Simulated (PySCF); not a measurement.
## Atomic calculation, with input and output: La²⁺

- system: La²⁺, configuration 1s2 2s2 2p6 3s2 3p6 3d10 4s2 4p6 4d10 5s2 5p6 6p1, multiplicity 2.
- method: unrestricted HF, ANO-RCC-VTZP, spin-free X2C-1e, Gaussian nucleus (PySCF)

### The input
```python
from pyscf import gto, scf, dft, mp, cc
import basis_set_exchange as bse
mol = gto.M(atom="La 0 0 0", charge=2, spin=1, symmetry="D2h",
            basis=gto.basis.parse(bse.get_basis("ANO-RCC-VTZP", elements=["La"], fmt="nwchem")),
            nucmod="G")
mf = scf.UHF(mol).sfx2c1e()
mf.irrep_nelec = {'Ag': (9, 9), 'B1g': (2, 2), 'B2g': (2, 2), 'B3g': (2, 2), 'B1u': (4, 4), 'B2u': (5, 4), 'B3u': (4, 4)}
mf.kernel()
```

The script is an equivalent of what the driver set up; the driver started from orbitals of its own, so the log can be shorter than this script's would be, and it computed the properties (radii, ⟨L²⟩, response) afterwards. It held the occupations shell by shell, which the script's counts by irreducible representation don't always enforce.

Hardware: 1 CPU thread, shared host.

### The program's output (extracts)
```
damping factor = 0
level_shift factor = 0
DIIS = <class 'pyscf.scf.diis.CDIIS'>
diis_start_cycle = 1
diis_space = 10
diis_damp = 0
SCF conv_tol = 1e-09
SCF conv_tol_grad = None
number electrons alpha = 28  beta = 27
cycle= 1 E= -8488.18634148459  delta_E= -0.000338  |g|= 0.00365  |ddm|= 0.0182
cycle= 2 E= -8488.18634944618  delta_E= -7.96e-06  |g|= 0.000915  |ddm|= 0.00319
cycle= 3 E= -8488.18635045243  delta_E= -1.01e-06  |g|= 0.000205  |ddm|= 0.00173
cycle= 4 E= -8488.18635057336  delta_E= -1.21e-07  |g|= 5.17e-05  |ddm|= 0.000827
cycle= 5 E= -8488.18635058483  delta_E= -1.15e-08  |g|= 2.44e-05  |ddm|= 0.00024
cycle= 6 E= -8488.18635058758  delta_E= -2.75e-09  |g|= 5.95e-06  |ddm|= 0.00015
cycle= 7 E= -8488.18635058773  delta_E= -1.42e-10  |g|= 4.07e-07  |ddm|= 4.09e-05
converged SCF energy = -8488.18635058773  <S^2> = 0.75007961  2S+1 = 2.0000796
```

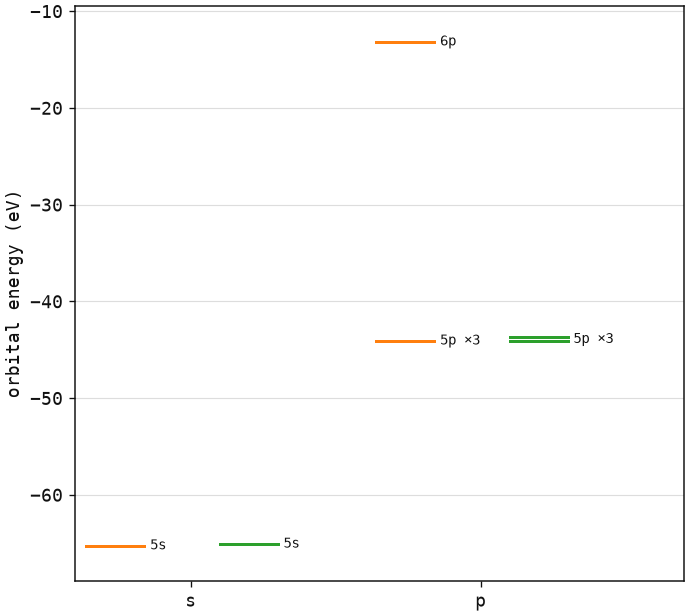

Orbital energies of the mean field, from the top down to −65.3 eV, by angular momentum, α spin at the left of each column and β at the right; ×n counts the orbitals under one label. The highest filled orbital is 6p α at −13.2 eV, the lowest empty one s α at −12.5 eV.

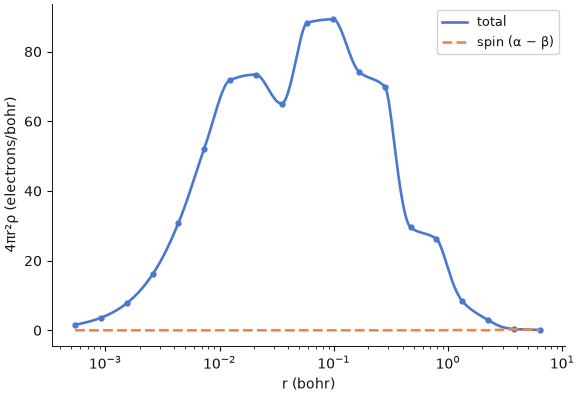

Spherically averaged radial density 4πr²ρ of the mean field and its spin part; markers are the stored points, which are sparse, and the line is a monotone interpolation between them. The largest stored value is 89.3 electrons/bohr at r = 0.099 bohr. Root-mean-square radii of the shells: 4s 0.694, 4p 0.737, 4d 0.826, 5s 1.65, 5p 1.88, 6p 4.82 bohr.

### Key numbers

| quantity | value |
| --- | --- |
| outcome | converged |
| total energy | −8488.1864 hartree |
| ⟨S²⟩ | 0.750 |
| ⟨L²⟩ | 2.00 |
| SCF iterations | 7 |
| CPU time | 28 s (integrals apart) |

### Remarks

Radii and densities are those of the two-component orbitals, without the picture-change correction, so the innermost s shells come out slightly too small (about 1 % for 1s near Z = 40, more for heavier atoms). This is not the ground configuration of the species. Caveats: unstable response matrix: no polarizability.
